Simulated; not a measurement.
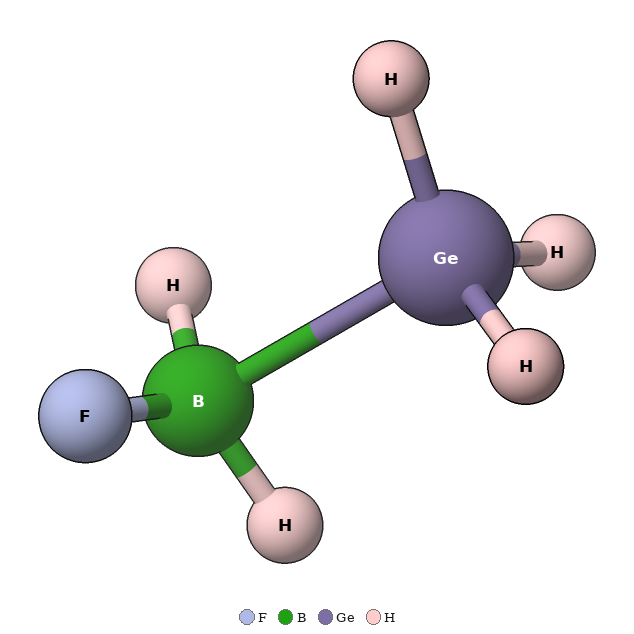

Figure made from data computed with an electronic-structure code.

A ball-and-stick model of a molecule.

Charge 0, doublet.

### Count the atoms of each element.

BFGeH₅, 8 atoms: 1 boron, 1 fluorine, 1 germanium and 5 hydrogen.

### Count the bonded pairs by element.

3 Ge–H, 2 B–H, 1 B–F, 1 B–Ge. Sticks follow a distance rule.

### How many sets of symmetry-equivalent atoms are there?

6: 1 F, 1 B, 1 Ge, 2 H, 2 H, 1 H.

Time and hardware: the PBE0-D4/def2-TZVP run behind this (8 atoms in its input) took 28 s of wall time on 4 threads of Arm Neoverse V2. The host was shared with other jobs. The program was a development build.
